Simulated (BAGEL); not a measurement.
# SiH2F− (SMILES F[SiH2-]) at B3LYP/cc-pVTZ (density fitting with qzvpp-jkfit)

Aim: the energy change on altering one bond length of SiH2F− at B3LYP/cc-pVTZ (density fitting with qzvpp-jkfit), from 2 runs. 

Program for the calculation: BAGEL 1.2.2.

6 further runs of the same task are left out: 6 set aside as unsound or not needed.

## 1. The structure to begin with

SiH2F− has 4 atoms, charge -1, and is taken as a singlet. SMILES: `F[SiH2-]`. Geometry: relaxed at GFN2-xTB.

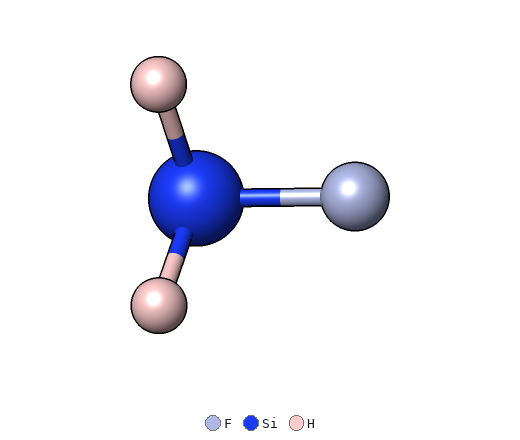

The structure, seen from a chosen angle (fluorine light blue, silicon blue, hydrogen pink).

## 2. A single-point energy at B3LYP/cc-pVTZ (density fitting with qzvpp-jkfit)

The input, input.json:

```json
{ "bagel" : [

{
  "title" : "molecule",
  "basis" : "cc-pvtz.json",
  "df_basis" : "qzvpp-jkfit",
  "angstrom" : true,
  "geometry" : [
    { "atom" : "F", "xyz" : [       1.224230,       0.690850,      -0.383870 ] },
    { "atom" : "Si", "xyz" : [      -0.114010,      -0.391590,      -0.440070 ] },
    { "atom" : "H", "xyz" : [      -1.185360,       0.658330,      -0.143280 ] },
    { "atom" : "H", "xyz" : [       0.075140,      -0.957590,       0.967210 ] }
  ]
},

{ "title" : "ks", "xc_func" : "b3lyp", "charge" : -1 },

{ "title" : "print", "file" : "orbitals.molden", "orbitals" : true }

]}
```

The basis set cc-pVTZ is read from a file made from the Basis Set Exchange's data (not shown).

On the command line:

```bash
$ BAGEL_NUM_THREADS=1 BAGEL input.json > input.out
```

Standard output:

```text
* using 1 threads per process

  ===============================================================
  ===============================================================

  *** Geometry ***

  { "atom" : "F", "xyz" : [      2.313459,      1.305517,     -0.725409 ] },
  { "atom" : "Si", "xyz" : [     -0.215448,     -0.739998,     -0.831612 ] },
  { "atom" : "H", "xyz" : [     -2.240006,      1.244063,     -0.270760 ] },
  { "atom" : "H", "xyz" : [      0.141994,     -1.809583,      1.827762 ] },

  Number of auxiliary basis functions:      241

  Since a DF basis is specified, we compute 2- and 3-index integrals:
    o Being stored without compression. Storage requirement is 0.016 GB

  Number of basis functions:       92
  Number of electrons      :       25

    * METHOD: MOLECULE                             0.06

  *** Kohn-Sham DFT ***

    * Removing 4801 points whose weight is below 1.00e-10
    * Grid points: 54823

  === Nuclear Repulsion ===
    52.5694506302

       - DIIS with orbital gradients will be used.

  === KS iteration (b3lyp / cc-pvtz.json) ===
      0       -359.05366969          0.12386467           0.13
      1       -355.60084989          0.20764711           0.13
      2       -363.82118627          0.22845408           0.13
      3       -388.08370869          0.06425042           0.13
      4       -390.51081031          0.01746090           0.13
      5       -390.29666691          0.03295822           0.13
      6       -390.64276313          0.00473693           0.13
      7       -390.65145542          0.00041246           0.13
      8       -390.65152745          0.00007777           0.13
      9       -390.65152976          0.00001331           0.13
     10       -390.65152984          0.00000247           0.13
     11       -390.65152984          0.00000106           0.13
     12       -390.65152984          0.00000020           0.13
     13       -390.65152984          0.00000024           0.13
     14       -390.65152984          0.00000002           0.13
     15       -390.65152984          0.00000001           0.13
    * SCF iteration converged.

    * Permanent dipole moment:
           (   -0.400570,    -0.364684,    -0.077241) a.u.

    * METHOD: KS                                   2.23

    * METHOD: PRINT                                0.02

  ===============================================================
```

Run time: 2.4 s. Hardware: 1 thread of Arm Neoverse V2, shared host; peak memory 0.25 GiB.

## 3. The distorted shape

The input, job.json:

```json
{ "bagel" : [

{
  "title" : "molecule",
  "basis" : "cc-pvtz.json",
  "df_basis" : "qzvpp-jkfit",
  "angstrom" : true,
  "geometry" : [
    { "atom" : "F", "xyz" : [    1.893357,    1.232076,   -0.355770 ] },
    { "atom" : "Si", "xyz" : [   -0.114010,   -0.391590,   -0.440070 ] },
    { "atom" : "H", "xyz" : [   -1.185360,    0.658330,   -0.143280 ] },
    { "atom" : "H", "xyz" : [    0.075140,   -0.957590,    0.967210 ] }
  ]
},
{ "title" : "ks", "xc_func" : "b3lyp", "charge" : -1 },
{ "title" : "print", "file" : "orbitals.molden", "orbitals" : true }

]}
```

The basis set cc-pVTZ is read from a file made from the Basis Set Exchange's data (not shown).

On the command line:

```bash
$ BAGEL_NUM_THREADS=1 BAGEL job.json > job.out
```

Standard output:

```text
* using 1 threads per process

  ===============================================================
  ===============================================================

  *** Geometry ***

  { "atom" : "F", "xyz" : [      3.577926,      2.328286,     -0.672308 ] },
  { "atom" : "Si", "xyz" : [     -0.215448,     -0.739998,     -0.831612 ] },
  { "atom" : "H", "xyz" : [     -2.240006,      1.244063,     -0.270760 ] },
  { "atom" : "H", "xyz" : [      0.141994,     -1.809583,      1.827762 ] },

  Number of auxiliary basis functions:      241

  Since a DF basis is specified, we compute 2- and 3-index integrals:
    o Being stored without compression. Storage requirement is 0.016 GB

  Number of basis functions:       92
  Number of electrons      :       25

    * METHOD: MOLECULE                             0.06

  *** Kohn-Sham DFT ***

    * Removing 4059 points whose weight is below 1.00e-10
    * Grid points: 55565

  === Nuclear Repulsion ===
    38.7648079405

       - DIIS with orbital gradients will be used.

  === KS iteration (b3lyp / cc-pvtz.json) ===
      0       -359.59723349          0.10993485           0.12
      1       -357.66326675          0.18025042           0.12
      2       -361.28104180          0.10958281           0.12
      3       -360.68618447          0.11304096           0.12
      4       -388.86638665          0.04716423           0.12
      5       -390.45492965          0.01472642           0.12
      6       -390.49597443          0.01161686           0.12
      7       -390.54686022          0.00750202           0.12
      8       -390.57450659          0.00435665           0.12
      9       -390.58439385          0.00042452           0.12
     10       -390.58447787          0.00016505           0.12
     11       -390.58449167          0.00004303           0.12
     12       -390.58449246          0.00001280           0.12
     13       -390.58449254          0.00000121           0.12
     14       -390.58449254          0.00000034           0.12
     15       -390.58449254          0.00000015           0.12
     16       -390.58449254          0.00000005           0.13
     17       -390.58449254          0.00000002           0.13
     18       -390.58449254          0.00000000           0.13
    * SCF iteration converged.

    * Permanent dipole moment:
           (    0.821327,     0.577993,    -0.092134) a.u.

    * METHOD: KS                                   2.48

    * METHOD: PRINT                                0.02

  ===============================================================
```

Run time: 2.7 s. Hardware: 1 thread of Arm Neoverse V2, shared host; peak memory 0.25 GiB.

## 4. Outcome

Level: B3LYP/cc-pVTZ (density fitting with qzvpp-jkfit).

| quantity | value |
| --- | --- |
| first shape: total energy | -390.65153 Eh |
| first shape: HOMO energy | 0.86 eV |
| first shape: LUMO energy | 5.72 eV |
| first shape: HOMO–LUMO gap (to an unbound level, set by the basis) | 4.86 eV |
| distorted shape: total energy | -390.58449 Eh |
| distorted shape: HOMO energy | -0.62 eV |
| distorted shape: LUMO energy | 3.28 eV |
| distorted shape: HOMO–LUMO gap (to an unbound level, set by the basis) | 3.90 eV |
| energy change with the F1–Si2 bond stretched from 1.722 to 2.583 Å | 1.824 eV |

**Reading.** With the F1–Si2 bond stretched from 1.722 to 2.583 Å the energy rises by 1.82 eV (176 kJ/mol). The first shape isn't relaxed at this level, so the change isn't measured from a minimum. The HOMO (first shape) lies at positive energy, 0.86 eV; only total energies tell whether the electron is bound.
